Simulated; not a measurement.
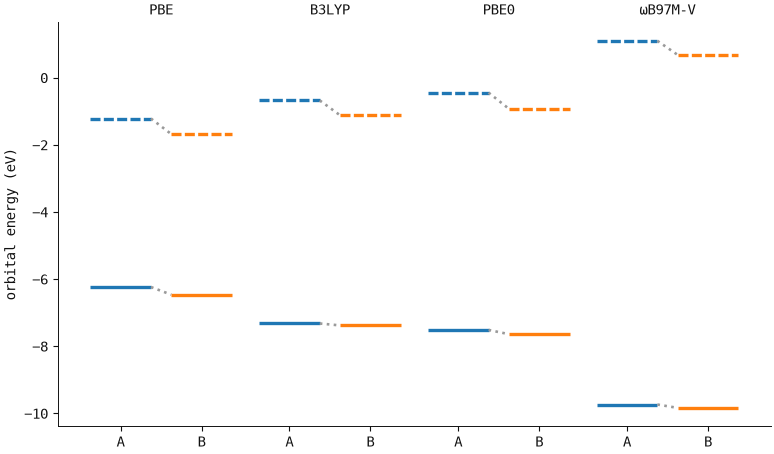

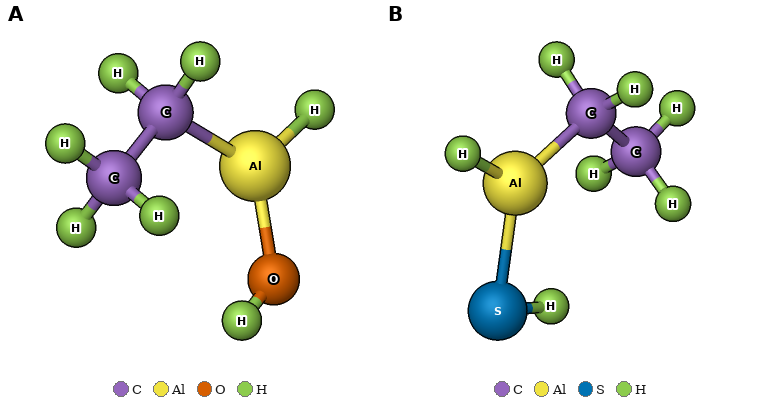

One change: A, C₂H₇AlO (SMILES C[CH2][AlH][OH]), becomes B, C₂H₇AlS (SMILES C[CH2][AlH][SH]). OH on Al is replaced by SH. HOMO (solid) and LUMO (dashed) computed in def2-TZVPP at PBE0-D4/def2-TZVP geometries, both minima by their frequencies, gas phase. Empty levels above zero depend strongly on the basis.

### What does the change do to HOMO and LUMO?

PBE: the HOMO falls by 0.23 eV, the LUMO falls by 0.46 eV, and the separation goes from 5.02 to 4.79 eV. B3LYP: the HOMO falls by 0.06 eV, the LUMO falls by 0.44 eV, and the separation goes from 6.65 to 6.26 eV. PBE0: the HOMO falls by 0.13 eV, the LUMO falls by 0.48 eV, and the separation goes from 7.07 to 6.72 eV. ωB97M-V: the HOMO falls by 0.10 eV, the LUMO falls by 0.42 eV, and the separation goes from 10.84 to 10.52 eV.

### Do the functionals agree on the effect?

They agree on the direction for both levels; the HOMO shift lies between −0.23 and −0.06 eV and the LUMO shift between −0.48 and −0.42 eV, while the separations themselves differ by up to 5.8 eV between functionals.

Caveats: one conformer of each flexible molecule.
